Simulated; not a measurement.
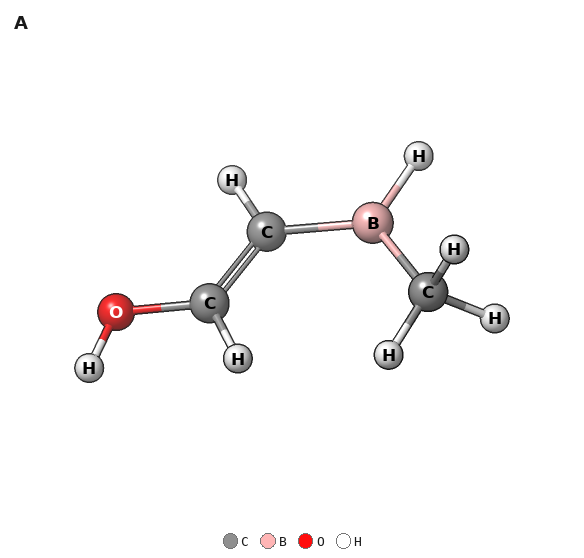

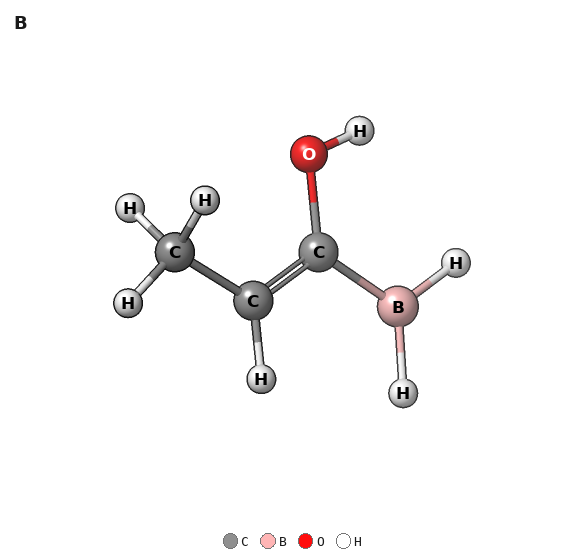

2 stationary structures of one formula. Geometries: PBE-D4/def2-SVP. Electronic energies: PBE-D4/def2-SVP, without zero-point energy. No frequency run is at hand to confirm each as a minimum. Each is one conformer, not always the lowest.

### How are they related?

They are constitutional isomers of C3H7BO: A `CB/C=C/O`, B `B/C(O)=C/C`.

### Which structure is the most stable?

A is lowest; B lies 48.7 kJ/mol above it.

Of two timed runs behind this, the shorter took 8.5 s of wall time and the longer 9 s, on 4 threads of Arm Neoverse V1 or Intel Xeon 6975P-C. Shared hosts; development build.
